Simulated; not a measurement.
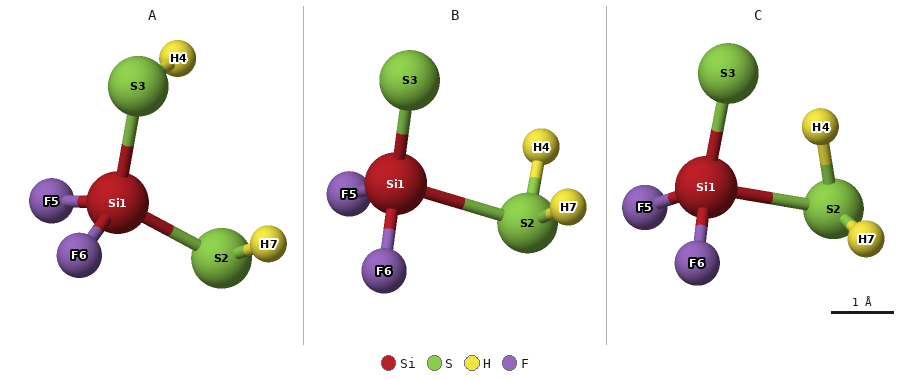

Three geometries of SiH₂S₂F₂: a saddle point and the two minima that it joins, in shuffled order. The picture is a ball-and-stick view, seen face on. Sticks join atoms that are closer than about 1.2 times the sum of their covalent radii (a little more with hydrogen).

Stationary points at PBE0-D4/def2-TZVP, single-point energies with wB97X-V, B97M-V, B3LYP-D4, SPW92 (LDA) (def2-TZVPP where no basis is named). The energies are electronic, without zero-point or thermal terms, and both ends are the minima reached downhill from the saddle, with any fragments still in contact.

> Which frame is the transition state, what reaction does it lead through, and what barrier is to be expected?

Frame C is the saddle point. From A over the saddle to B, a bond forms: S2–H4 (3.38 → 1.48 → 1.35 Å). A bond breaks: S3–H4 (1.34 → 1.99 → 3.38 Å). Bonds that stay but change much: Si1–S2 (2.10 → 2.32 → 2.44 Å). The saddle has one imaginary mode, 629i cm⁻¹. With wB97X-V the barrier is 39.4 kcal/mol from A and 8.2 kcal/mol from B, and B lies 31.1 kcal/mol above A.

```csv
level,barrier from A (kcal/mol),barrier from B (kcal/mol),B less A (kcal/mol)
wB97X-V,39.4,8.2,31.1
B97M-V,35.8,6.2,29.6
B3LYP-D4,36.1,7.1,29.0
SPW92 (LDA),27.7,−0.4,28.1
```

Cost: 15 timed runs behind this (inputs of 7 atoms) took 2.1 s to 3.3 min of wall time each (median 11 s), on 4 threads of Intel Xeon at 2.5 GHz. Among them: B3LYP-D4/def2-TZVPP (3 runs), 4.1 to 5.5 s each; PBE0-D4/def2-TZVP vibrational analysis (3 runs), 2.8 to 3.3 min each. The times give a sense of scale, and aren't a controlled comparison. The hosts were shared, and the program was a development build.
